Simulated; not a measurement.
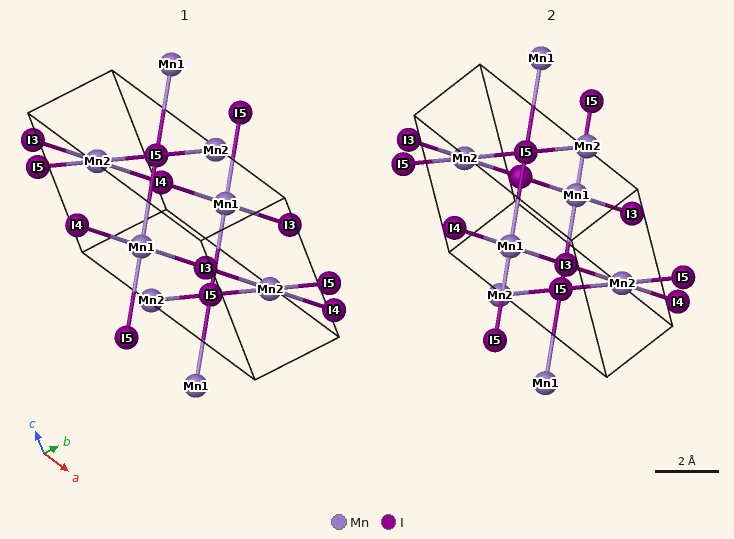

Two geometries of solid Mn2I3 (a generated structure, set up in I4/mmm) (coarse preliminary run), drawn at one scale. One is the start of a relaxation, the other its converged end. A ball-and-stick model of the cell of the calculation, seen slightly off an axis.

These are results of DFT PBE, scalar-relativistic, plane waves, PAW, not measurements. Settings: plane-wave cutoff 420 eV; k-point mesh 4 × 4 × 4; occupations gaussian; smearing width 0.1 eV; collinear spin; cell and atoms relaxed; force threshold 0.04 eV/Å; at most 70 steps.

> Which of the two is the end point?

Structure 1 is the relaxed one. No atom moves by more than 0.005 Å relative to the cell. Cell: a = b = c 6.418 → 6.861 Å (+6.9 %), α 122.2° → 128.0°, β 122.2° → 128.0°, γ 86.3° → 76.6°. Volume +7.9 %. Near-neighbour distances that change, for instance: Mn1–I3 2.341 → 2.693 Å, Mn1–I5 3.104 → 3.006 Å. The space group stays I4/mmm (No. 139). The energy falls by 1.560 eV per cell of the calculation in 4 accepted moves (5 points after the start). All forces vanish by symmetry, so only the cell relaxes. The pressure goes from 8.46 to 0.07 GPa. The SCF was repeated once at an unchanged geometry on a basis and grid sized afresh for the cell, which shifted the energy by 13.4 meV per cell of the calculation at most. The run took 4.5 min on 1 thread of Intel(R) Xeon(R) Processor @ 2.50GHz (Skylake/Cascade Lake), with other jobs on the host, peak memory 0.66 GiB.
